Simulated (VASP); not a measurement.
# GdCd2 with PBEsol + U: from relaxation to properties, part 7 of 11

What structure does GdCd2 take at this level, and what are its properties? The start is a computed cell from the Materials Project.

VASP 6.6.1, plane waves and PAW; the level of theory is named at each step.

Still holding for the runs below: The magnetic order comes from the search above, where another run lay slightly lower; longer or canted patterns were not tried. The k-mesh is coarse for a metal.

So far, moment of the cell, from the last line of the log (μB): step 2 (magnetic order: ferromagnetic) 7.59; step 7 (relaxing cell and atoms (PBEsol + U)) 7.58; step 8 (second relaxation) 7.56. The relaxed cell has a = 4.920, c = 3.381 Å (conventional setting).

### 9. Density, ELF and potential (PBEsol + U)

Level of this step: PBEsol, DFT+U (Gd f 5 eV), spin-polarised from a ferromagnetic start; plane waves and PAW (Gd, Cd) (VASP).

The relaxed cell gets a fresh self-consistent run, on a basis set for its own volume, to fix the density and to check the remaining stress.

INCAR

```
SYSTEM = GdCd2
PREC = Accurate
ENCUT = 450
EDIFF = 1E-06
NELM = 150
ISMEAR = 1
SIGMA = 0.2
LREAL = .FALSE.
ALGO = Normal
GGA = PS
NBANDS = 33
ISPIN = 2
MAGMOM = 7.04 0.01 0.01
LDAU = .TRUE.
LDAUTYPE = 2
LDAUL = 3 -1
LDAUU = 5 0
LDAUJ = 0 0
LDAUPRINT = 1
LASPH = .TRUE.
LMAXMIX = 6
AMIX = 0.2
BMIX = 1E-04
AMIX_MAG = 0.8
BMIX_MAG = 1E-04
LORBIT = 11
LWAVE = .FALSE.
LCHARG = .TRUE.
ISIF = 2
LELF = .TRUE.
LVHAR = .TRUE.
```

POSCAR

```
GdCd2
1.0
    4.9196871273      0.0000000000      0.0000000000
   -2.4598435637      4.2605740309      0.0000000000
    0.0000000000      0.0000000000      3.3811854857
Gd Cd
1 2
Direct
    0.0000000000      0.0000000000      0.0000000000
    0.6666666700      0.3333333300      0.5000000000
    0.3333333300      0.6666666700      0.5000000000
```

KPOINTS

```
Automatic mesh
0
Gamma
5 5 6
0 0 0
```

Potentials, in the order of the species: Gd and Cd (PBE family, release 64).

The run is started by

```
$ mpirun -np 8 vasp_std
```

Output:

```text
[banner, memory and clock lines left out]
running    8 mpi-ranks, on    1 nodes
 distrk:  each k-point on    8 cores,    1 groups
 distr:  one band on    1 cores,    8 groups

 POSCAR found type information on POSCAR GdCd
 POSCAR found :  2 types and       3 ions
 [... a notice as in an earlier step ...]

 [... a notice as in an earlier step ...]

 LDA part: xc-table for (Slater+PW92), standard interpolation
|                                                                             |
|           W    W    AA    RRRRR   N    N  II  N    N   GGGG   !!!           |
|           W    W   A  A   R    R  NN   N  II  NN   N  G    G  !!!           |
|           W    W  A    A  R    R  N N  N  II  N N  N  G       !!!           |
|           W WW W  AAAAAA  RRRRR   N  N N  II  N  N N  G  GGG   !            |
|           WW  WW  A    A  R   R   N   NN  II  N   NN  G    G                |
|           W    W  A    A  R    R  N    N  II  N    N   GGGG   !!!           |
|                                                                             |
|     The number of bands has been changed from the values supplied in        |
|     The orbitals not found in the WAVECAR file will be initialized with     |
|     random numbers, which is usually adequate. For correlated               |
|     calculations, however, you should redo the groundstate calculation.     |
|     I found NBANDS = 33. Now, NBANDS = 40.                                  |
|                                                                             |

 POSCAR, INCAR and KPOINTS ok, starting setup
 FFT: planning ... GRIDC
 FFT: planning ... GRID_SOFT
 FFT: planning ... GRID
 WAVECAR not read
 entering main loop
       N       E                     dE             d eps       ncg     rms          rms(c)
DAV:   1     0.293247312688E+03    0.29325E+03   -0.15098E+04  4912   0.458E+03
DAV:   2     0.207973143620E+02   -0.27245E+03   -0.24357E+03  4848   0.550E+02
DAV:   3    -0.798101772006E+01   -0.28778E+02   -0.28053E+02  4784   0.113E+02
DAV:   4    -0.104141145271E+02   -0.24331E+01   -0.24149E+01  6080   0.217E+01
DAV:   5    -0.105028609554E+02   -0.88746E-01   -0.88708E-01  4552   0.458E+00    0.421E+01
DAV:   6    -0.149802627056E+02   -0.44774E+01   -0.27789E+00  4784   0.406E+01    0.304E+01
DAV:   7    -0.152298605200E+02   -0.24960E+00   -0.75570E-01  5272   0.121E+01    0.318E+01
DAV:   8    -0.152323394954E+02   -0.24790E-02   -0.36493E-02  4096   0.968E-01    0.315E+01
DAV:   9    -0.152315194874E+02    0.82001E-03   -0.43622E-03  5608   0.490E-01    0.297E+01
DAV:  10    -0.152189301816E+02    0.12589E-01   -0.22037E-02  4480   0.109E+00    0.146E+01
DAV:  11    -0.152125913701E+02    0.63388E-02   -0.27556E-02  4776   0.144E+00    0.305E+00
DAV:  12    -0.152132660893E+02   -0.67472E-03   -0.31689E-03  4624   0.352E-01    0.196E+00
DAV:  13    -0.152132669036E+02   -0.81437E-06   -0.58376E-04  4976   0.247E-01    0.115E+00
DAV:  14    -0.152132174263E+02    0.49477E-04   -0.14604E-04  4800   0.976E-02    0.603E-01
DAV:  15    -0.152132602036E+02   -0.42777E-04   -0.49433E-05  5192   0.829E-02    0.350E-01
DAV:  16    -0.152132677624E+02   -0.75587E-05   -0.81307E-06  4960   0.135E-02    0.315E-01
DAV:  17    -0.152132703882E+02   -0.26259E-05   -0.68044E-06  4216   0.175E-02    0.201E-01
DAV:  18    -0.152132688430E+02    0.15453E-05   -0.47450E-06  4384   0.234E-02    0.284E-02
DAV:  19    -0.152132686804E+02    0.16258E-06   -0.15195E-06  2584   0.122E-02
   1 F= -.15213269E+02 E0= -.15211445E+02  d E =-.547168E-02  mag=     7.5576
```

Wall time 29 s (8 MPI ranks of Intel Xeon Platinum 8259CL at 2.50GHz (Skylake/Cascade Lake), shared host); peak memory 1.1 GiB; 3.8 min of CPU time.

From OUTCAR (step 9):

```text
   k-points           NKPTS =     20   k-points in BZ     NKDIM =     20   number of bands    NBANDS=     40

   ENCUT  =  450.0 eV  33.07 Ry    5.75 a.u.   8.51  8.51  5.85*2*pi/ulx,y,z

   NELECT =      42.0000    total number of electrons

atom =   1  type =  1  l = 3

 onsite density matrix

spin component  1

  0.9897  0.0000 -0.0000  0.0000  0.0000  0.0000  0.0000
  0.0000  0.9900  0.0000  0.0000 -0.0000 -0.0000 -0.0000
 -0.0000  0.0000  0.9898 -0.0000 -0.0000 -0.0000 -0.0000
  0.0000  0.0000 -0.0000  0.9891 -0.0000 -0.0000  0.0000
  0.0000 -0.0000 -0.0000 -0.0000  0.9898 -0.0000 -0.0000
  0.0000 -0.0000 -0.0000 -0.0000 -0.0000  0.9900 -0.0000
  0.0000 -0.0000 -0.0000  0.0000 -0.0000 -0.0000  0.9903

spin component  2

  0.0013  0.0000 -0.0000  0.0000  0.0000 -0.0000  0.0000
  0.0000  0.0036 -0.0000  0.0000 -0.0000  0.0000  0.0000
 -0.0000 -0.0000  0.0023  0.0000 -0.0000 -0.0000 -0.0000
  0.0000  0.0000  0.0000  0.0014 -0.0000 -0.0000  0.0000
  0.0000 -0.0000 -0.0000 -0.0000  0.0023  0.0000 -0.0000
 -0.0000  0.0000 -0.0000 -0.0000  0.0000  0.0036  0.0000
  0.0000  0.0000 -0.0000  0.0000 -0.0000  0.0000  0.0026

 occupancies and eigenvectors

  o =  0.0013  v =  0.0000  0.0000  0.0000  0.0000  0.0000  0.0000  0.0000  1.0000 -0.0000  0.0000  0.0000 -0.0000  0.0000 -0.0000      0.0000  0.0000  0.0000  0.0000  0.0000  0.0000  0.0000  0.0000  0.0000  0.0000  0.0000  0.0000  0.0000  0.0000
  o =  0.0014  v =  0.0000  0.0000  0.0000  0.0000  0.0000  0.0000  0.0000 -0.0000  0.0000  0.0000 -1.0000 -0.0000 -0.0000 -0.0000      0.0000  0.0000  0.0000  0.0000  0.0000  0.0000  0.0000  0.0000  0.0000  0.0000  0.0000  0.0000  0.0000  0.0000
  o =  0.0023  v =  0.0000  0.0000  0.0000  0.0000  0.0000  0.0000  0.0000 -0.0000 -0.0000 -0.7967  0.0000 -0.6044  0.0000 -0.0000      0.0000  0.0000  0.0000  0.0000  0.0000  0.0000  0.0000  0.0000  0.0000  0.0000  0.0000  0.0000  0.0000  0.0000
  o =  0.0023  v =  0.0000  0.0000  0.0000  0.0000  0.0000  0.0000  0.0000  0.0000  0.0000 -0.6044 -0.0000  0.7967 -0.0000 -0.0000      0.0000  0.0000  0.0000  0.0000  0.0000  0.0000  0.0000  0.0000  0.0000  0.0000  0.0000  0.0000  0.0000  0.0000
  o =  0.0026  v =  0.0000  0.0000  0.0000  0.0000  0.0000  0.0000  0.0000 -0.0000 -0.0000  0.0000 -0.0000  0.0000  0.0000 -1.0000      0.0000  0.0000  0.0000  0.0000  0.0000  0.0000  0.0000  0.0000  0.0000  0.0000  0.0000  0.0000  0.0000  0.0000
  o =  0.0036  v =  0.0000  0.0000  0.0000  0.0000  0.0000  0.0000  0.0000  0.0000  0.9999 -0.0000  0.0000 -0.0000 -0.0104 -0.0000      0.0000  0.0000  0.0000  0.0000  0.0000  0.0000  0.0000  0.0000  0.0000  0.0000  0.0000  0.0000  0.0000  0.0000
  o =  0.0036  v =  0.0000  0.0000  0.0000  0.0000  0.0000  0.0000  0.0000  0.0000 -0.0104 -0.0000  0.0000 -0.0000 -0.9999 -0.0000      0.0000  0.0000  0.0000  0.0000  0.0000  0.0000  0.0000  0.0000  0.0000  0.0000  0.0000  0.0000  0.0000  0.0000
  o =  0.9891  v =  0.0000 -0.0000 -0.0000  1.0000 -0.0000  0.0000 -0.0000  0.0000  0.0000  0.0000  0.0000  0.0000  0.0000  0.0000      0.0000  0.0000  0.0000  0.0000  0.0000  0.0000  0.0000  0.0000  0.0000  0.0000  0.0000  0.0000  0.0000  0.0000
  o =  0.9897  v =  1.0000 -0.0000  0.0000 -0.0000 -0.0000 -0.0000 -0.0000  0.0000  0.0000  0.0000  0.0000  0.0000  0.0000  0.0000      0.0000  0.0000  0.0000  0.0000  0.0000  0.0000  0.0000  0.0000  0.0000  0.0000  0.0000  0.0000  0.0000  0.0000
  o =  0.9898  v = -0.0000 -0.0000 -0.7916 -0.0000 -0.6110 -0.0000 -0.0000  0.0000  0.0000  0.0000  0.0000  0.0000  0.0000  0.0000      0.0000  0.0000  0.0000  0.0000  0.0000  0.0000  0.0000  0.0000  0.0000  0.0000  0.0000  0.0000  0.0000  0.0000
  o =  0.9898  v = -0.0000  0.0000  0.6110  0.0000 -0.7916  0.0000  0.0000  0.0000  0.0000  0.0000  0.0000  0.0000  0.0000  0.0000      0.0000  0.0000  0.0000  0.0000  0.0000  0.0000  0.0000  0.0000  0.0000  0.0000  0.0000  0.0000  0.0000  0.0000
  o =  0.9900  v =  0.0000  0.3409 -0.0000  0.0000  0.0000  0.9401  0.0000  0.0000  0.0000  0.0000  0.0000  0.0000  0.0000  0.0000      0.0000  0.0000  0.0000  0.0000  0.0000  0.0000  0.0000  0.0000  0.0000  0.0000  0.0000  0.0000  0.0000  0.0000
  o =  0.9900  v = -0.0000 -0.9401  0.0000 -0.0000 -0.0000  0.3409 -0.0000  0.0000  0.0000  0.0000  0.0000  0.0000  0.0000  0.0000      0.0000  0.0000  0.0000  0.0000  0.0000  0.0000  0.0000  0.0000  0.0000  0.0000  0.0000  0.0000  0.0000  0.0000
  o =  0.9903  v = -0.0000  0.0000  0.0000 -0.0000  0.0000  0.0000 -1.0000  0.0000  0.0000  0.0000  0.0000  0.0000  0.0000  0.0000      0.0000  0.0000  0.0000  0.0000  0.0000  0.0000  0.0000  0.0000  0.0000  0.0000  0.0000  0.0000  0.0000  0.0000

 E-fermi :   3.0349

 spin component 1
 k-point     1 :       0.0000    0.0000    0.0000
  band No.  band energies     occupation
    ...
     21      -4.5480      1.00000
     22      -4.5480      1.00000
     23       1.7834      1.00000
     24       1.7834      1.00000
     25       2.1987      1.00000
     26       4.3266     -0.00000
     27       6.6657     -0.00000
     28       6.6657     -0.00000
     29       6.8986     -0.00000
     30       6.8986     -0.00000
    ...

 k-point     2 :       0.2000    0.0000    0.0000
  band No.  band energies     occupation
    ...
     21      -4.5379      1.00000
     22      -4.2439      1.00000
     23       0.5733      1.00000
     24       1.9811      1.00000
     25       2.1204      1.00000
     26       5.4542     -0.00000
     27       6.0595     -0.00000
     28       6.0773     -0.00000
     29       6.2097     -0.00000
     30       6.6740     -0.00000
    ...

  Total        0.0066982      0.0066982     -0.0159892     -0.0000000      0.0000000      0.0000000
  in kB        0.1514246      0.1514246     -0.3614623     -0.0000000      0.0000000      0.0000000
  external PRESSURE =      -0.0195377 kB  Pullay stress =       0.0000000 kB

 POSITION                                       TOTAL-FORCE (eV/Angst)
 -----------------------------------------------------------------------------------
      0.00000      0.00000      0.00000         0.000000      0.000000      0.000000
      2.45984      1.42019      1.69059        -0.000000      0.000000      0.000000
     -0.00000      2.84038      1.69059         0.000000     -0.000000      0.000000
 -----------------------------------------------------------------------------------
    total drift:                               -0.000000      0.000000      0.000000

  FREE ENERGIE OF THE ION-ELECTRON SYSTEM (eV)
  ---------------------------------------------------
  free  energy   TOTEN  =       -15.2132686804 eV

  energy  without entropy=      -15.2077970003  energy(sigma->0) =      -15.21144479

[... 5 parts as in an earlier step ...]

[... 16 further parts left out ...]
```

With spin, VASP writes an ELF for each channel.

Numbers from this step:

```
SCF cycles                                        : 19
bands                                             : 40
pressure                                          : -0.001954 GPa
moment of the cell, from the last line of the log : 7.558 μB
```

Valence electrons inside each PAW sphere by angular momentum. Sphere charges, by row:

```csv
atom,s (e),p (e),d (e),f (e),tot (e)
Gd1,2.041,5.577,0.59,6.94,15.15
Cd2,0.569,0.39,9.436,0,10.39
Cd3,0.569,0.39,9.436,0,10.39
```

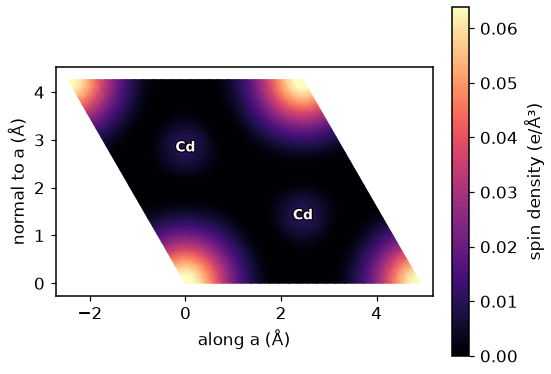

Spin density in the ab plane at fractional z = 0.500, with atoms of Cd within 0.2 Å of it.

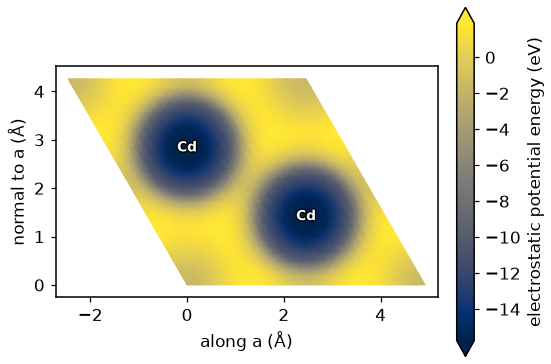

Electrostatic potential energy in the ab plane at fractional z = 0.500, with atoms of Cd within 0.2 Å of it. With pseudopotentials it is smooth inside the atoms' cores, unlike the true potential.

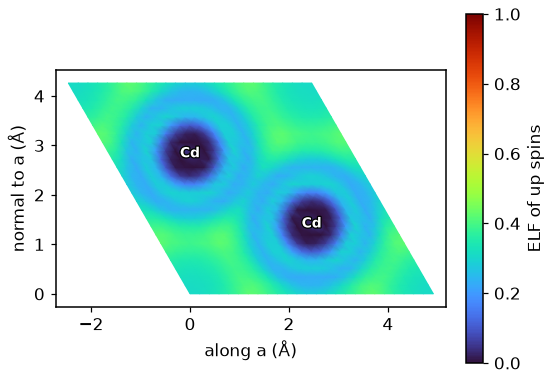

ELF of up spins in the ab plane at fractional z = 0.500, with atoms of Cd within 0.2 Å of it. It is the smooth field of the valence electrons, not physical close to the nuclei.

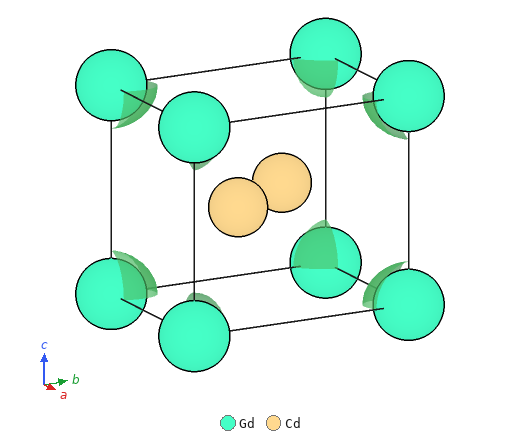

Surface of ELF of up spins = 0.75.

In this run the pressure is 0.00 GPa, small enough to go on.

[end of part 7 of 11]

[Lines on the potential files, build, host, timing and source positions are cut from VASP's logs without a mark.]

[Logs are printed without paths, hosts, clocks, repeated set-up lines and the standing remarks that a program may print on its own settings, such as how far it seeks lower states.]

[Hosts, paths, dates, database ids (printed as entryN), source tags and the programs' standing remarks are cut or masked in the printed files.]

[A measured line is paired with the nearest computed mode of its activity, which favours agreement.]

[In band tables of VASP the shares of atoms and orbitals are scaled to a sum of 1 inside the atoms' spheres.]
